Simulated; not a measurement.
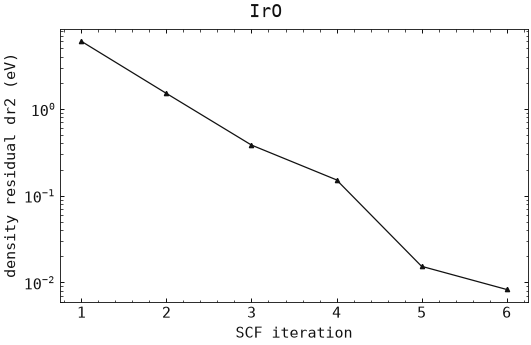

The plot shows the SCF iterations of a calculation: density residual dr2. dr2 is the charge part; the magnetisation has a residual of its own.

Program: an electronic-structure code.

```
crystal:
  lattice:
    - [3.3793902594, 0.0, 0.0]
    - [-1.6896951297, 2.9266378139, 0.0]
    - [0.0, 0.0, 5.5880764314]
  atoms:
    - { symbol: Ir, position: [0.0, 0.0, 0.0], spin: 2.5 }
    - { symbol: Ir, position: [0.0, 0.0, 0.5], spin: 2.5 }
    - { symbol: O, position: [0.3333333333, 0.6666666667, 0.25] }
    - { symbol: O, position: [0.6666666667, 0.3333333333, 0.75] }
basis:
  ecutwfc: 500
kpoints:
  mp_grid: { grid: [18, 18, 8] }
hamiltonian:
  xc: r2scan
scf:
  occupations: { method: gaussian, width: 0.1 }
output:
  forces: true
  stress: true
  eigenvalues: true
  populations: true
magnetization:
  spin_polarized: true
```

Run as:
```bash
dft run input.yaml --threads 1 --pin off --max-ram 2560MiB --backend cpu --events-out ev --progress --plain --runs-dir out
```

**How did this run end?**

It did not finish: the time limit cut it off after 6 iterations. The residual is still falling at the last step (down to 8 × 10⁻³).

**Read the residual at the first and at the last step drawn.**

It starts near 6 and ends near 8 × 10⁻³ eV.

Run time: the r2SCAN single point behind this (4 atoms in its input) was stopped at its time limit after 68 s of wall time on one thread of Intel Xeon at 2.5 GHz (Skylake/Cascade Lake), with a peak memory of 0.82 GiB. The host was shared, and the program was a development build.
